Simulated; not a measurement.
```
CELL_PARAMETERS angstrom
-2.47201 4.28165 0.00000
4.94402 0.00000 0.00000
0.00000 0.00000 -13.33573
ATOMIC_POSITIONS crystal
Al 0.33333 0.66667 0.81620
Al 0.66667 0.33333 0.48287
Al 0.00000 0.00000 0.14953
Ga 0.66667 0.33333 0.69230
Ga 0.00000 0.00000 0.35897
Ga 0.33333 0.66667 0.02564
Ga 0.66667 0.33333 0.97791
Ga 0.00000 0.00000 0.64457
Ga 0.33333 0.66667 0.31124
Ga 0.00000 0.00000 0.85502
Ga 0.33333 0.66667 0.52169
Ga 0.66667 0.33333 0.18835
O 0.03317 0.66253 0.91396
O 0.36650 0.32920 0.58063
O 0.69984 0.99587 0.24729
O 0.68392 0.69777 0.75001
O 0.01725 0.36443 0.41667
O 0.35059 0.03110 0.08334
O 0.62937 0.96683 0.91396
O 0.96270 0.63350 0.58063
O 0.29603 0.30016 0.24729
O 0.33747 0.37063 0.91396
O 0.67080 0.03730 0.58063
O 0.00413 0.70397 0.24729
O 0.01384 0.31608 0.75001
O 0.34718 0.98275 0.41667
O 0.68051 0.64941 0.08334
O 0.30223 0.98616 0.75001
O 0.63557 0.65282 0.41667
O 0.96890 0.31949 0.08334
```

Space group R3; a cell that goes back to a database of computed crystals (as listed there, or changed since), not necessarily the ambient phase; started from the corundum host prototype, which need not be the ambient phase.

These are results of an electronic-structure code, DFT, PBEsol, plane waves, PAW, not measurements.

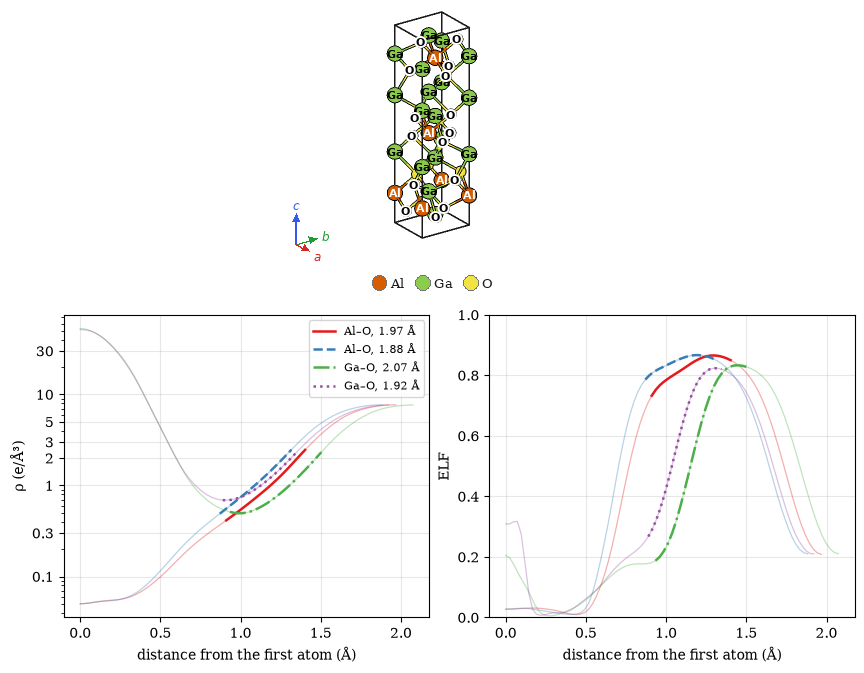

AlGa$_{3}$O$_{6}$. Valence electron density and electron localisation function along straight lines between neighbouring atoms. Thin, pale parts lie inside the atomic spheres. The structure is drawn too.

Core electrons are frozen (PAW), and the valence fields are smoothed inside the atomic spheres.

What can be read from the curves?

Answer. Al–O (1.97 Å): ρ at the midpoint is about 0.52 e/Å³; the ELF peaks at about 0.85 in the valence shell of O, 0.7 Å from its nucleus, and is about 0.80 at the midpoint.
Al–O (1.88 Å): ρ at the midpoint is about 0.61 e/Å³; the ELF peaks at about 0.85 in the valence shell of O, 0.7 Å from its nucleus, and is about 0.80 at the midpoint.
Ga–O (2.07 Å): ρ at the midpoint is about 0.5 e/Å³; the ELF peaks at about 0.85 in the valence shell of O, 0.6 Å from its nucleus, and is about 0.30 at the midpoint: no localised pair shows between them.
Ga–O (1.92 Å): ρ is about 0.71 e/Å³ halfway; the ELF peaks at about 0.80 in the valence shell of O, 0.6 Å from its nucleus, and is about 0.35 at the midpoint.

Timing: the PBEsol relaxation behind this (10 atoms in its input) needed 72 s on 2 threads of AMD EPYC 7R13 (Zen 3), with a peak memory of 0.49 GiB. Launch command: `dft run input.yaml --threads 2 --pin off --max-ram 29491MiB --backend cpu --events-out ev --progress --plain --runs-dir out`. The machine was shared, and the program was a development build.
